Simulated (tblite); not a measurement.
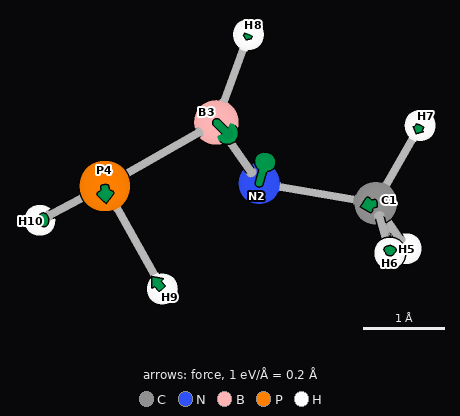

Starting geometry of CH₆BNP (multiplicity 2) with the computed forces as green arrows. The picture is a ball-and-stick view, seen at a tilt.

Method: tblite, GFN2-xTB geometry optimisation, gas phase. 

### Is this structure relaxed? If not, where do the atoms go?

It isn't relaxed: the largest force vector, on N2, is 4.57 eV/Å. The final displacements follow the starting forces only in part (cosine between the two patterns 0.33). The atom that moves furthest after the best rigid fit is H8 (1.06 Å). By element the largest moves are H 1.06 Å, N 0.95 Å, P 0.40 Å, B 0.27 Å, C 0.16 Å. Some distances before and after: N2–B3 1.520 → 1.296 Å, B3–P4 1.935 → 2.020 Å, C1–N2 1.477 → 1.394 Å, P4–H9 1.468 → 1.393 Å. Bond angles that change, for instance: C1–N2–B3 109.2° → 157.6°, N2–B3–H8 120.8° → 130.7°, P4–B3–H8 119.3° → 112.5°. Among other motions, groups turn about N2–B3 by about 110°, C1–N2 by about 85°, B3–P4 by about 70°. After 85 geometry steps the energy has fallen by 37.5 kcal/mol.

Run time: the GFN2-xTB geometry optimisation behind this (10 atoms in its input) took 0.26 s of wall time on one thread of Arm Neoverse V2, with a peak memory of 0.18 GiB. The host was shared, so the time is rough.
